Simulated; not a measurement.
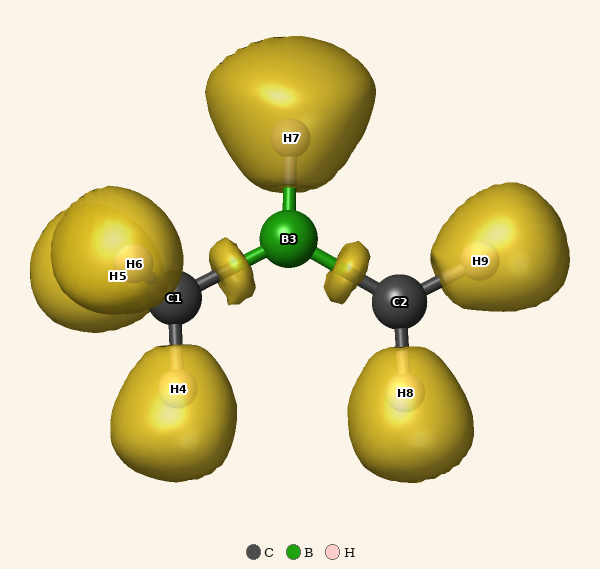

C2H6B (SMILES [CH2]BC) (doublet). Isosurface of the ELF at 0.9 (yellow), seen across its widest extent. Only the valence region is drawn (cores and ρ < 0.01 e/Å³ removed).

Geometry: PBE0-D3(BJ)/def2-SVP.

Method: isolated molecule in a Gaussian basis; Kohn-Sham density functional theory, functional PBE0.

The calculation's input:

```
crystal:
  periodic: [false, false, false]
  atoms:
    - {symbol: C, position_ang: [-1.185296, -1.955518, 0.505021]}
    - {symbol: C, position_ang: [-1.254916, -1.326788, -2.151949]}
    - {symbol: B, position_ang: [-1.491102, -0.970625, -0.674125]}
    - {symbol: H, position_ang: [-0.782746, -2.935792, 0.209258]}
    - {symbol: H, position_ang: [-2.102337, -2.116222, 1.100618]}
    - {symbol: H, position_ang: [-0.477877, -1.481958, 1.209800]}
    - {symbol: H, position_ang: [-1.937006, 0.129820, -0.413987]}
    - {symbol: H, position_ang: [-0.854985, -2.297454, -2.472541]}
    - {symbol: H, position_ang: [-1.468892, -0.638048, -2.977485]}
basis:
  gaussian:
    orbitals: def2-TZVPD
output:
  forces: true
  orbitals: {seedname: orbitals}
hamiltonian:
  xc: {name: PBE0}
magnetization:
  spin_polarized: true
  initial_magnetization: 1
```

Command:

```sh
dft run input.yaml --threads 1 --pin off --max-ram 2610MiB --events-out events.jsonl --progress --plain --runs-dir runs
```

Question: Where are the electrons localised?

Answer: At this value the surface marks out two regions between bonded B–C atoms (shared pairs) and six regions around hydrogen nuclei.

Values along some short contacts:
C–B (1.54 Å): the ELF peaks at about 0.95 between the atoms; a covalent bond. C–H (1.10 Å): the ELF climbs to about 1 towards the hydrogen, as it does in any bond to H: a covalent bond by its length.

Time and hardware: the run behind this (9 atoms in its input) took 6 s of wall time on one thread of Arm Neoverse V2. The host was shared with other jobs. The program was a development build.
